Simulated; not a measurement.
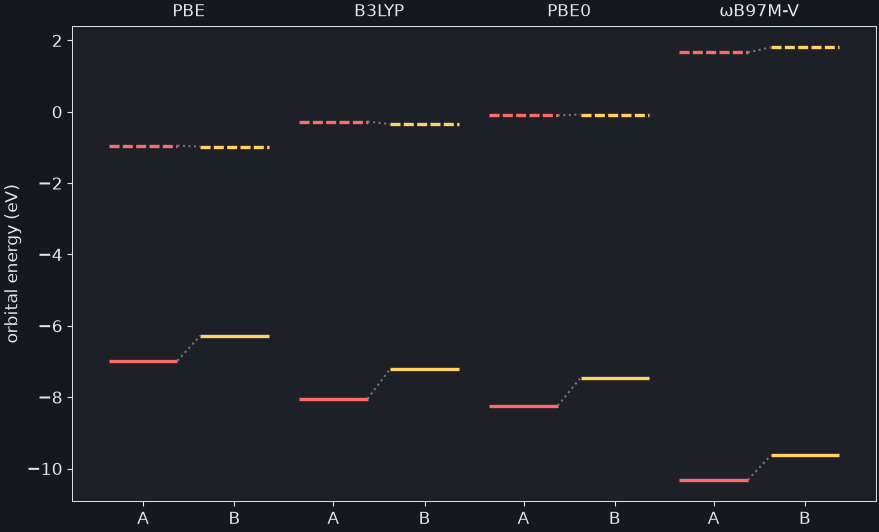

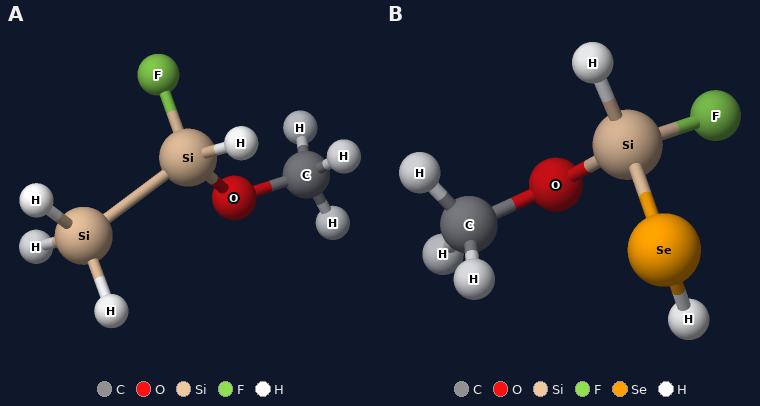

One change: A, CH₇FOSi₂ (SMILES CO[Si@@H](F)[SiH3]), becomes B, CH₅FOSeSi (SMILES CO[Si@H](F)[SeH]). SiH₃ on Si is replaced by SeH. HOMO (solid) and LUMO (dashed) computed in def2-TZVPP at PBE0-D4/def2-TZVP geometries, both minima by their frequencies, gas phase. Empty levels above zero depend strongly on the basis.

### What does the change do to HOMO and LUMO?

PBE: the HOMO rises by 0.70 eV, the LUMO falls by 0.03 eV, and the separation goes from 6.03 to 5.30 eV. B3LYP: the HOMO rises by 0.85 eV, the LUMO falls by 0.07 eV, and the separation goes from 7.77 to 6.85 eV. PBE0: the HOMO rises by 0.78 eV, the LUMO rises by 0.02 eV, and the separation goes from 8.14 to 7.38 eV. ωB97M-V: the HOMO rises by 0.68 eV, the LUMO rises by 0.14 eV, and the separation goes from 11.98 to 11.44 eV.

### Do the functionals agree on the effect?

Not on every direction; the HOMO shift lies between 0.68 and 0.85 eV and the LUMO shift between −0.07 and 0.14 eV, while the separations themselves differ by up to 6.1 eV between functionals.

Known limits of this run: one conformer of each flexible molecule.
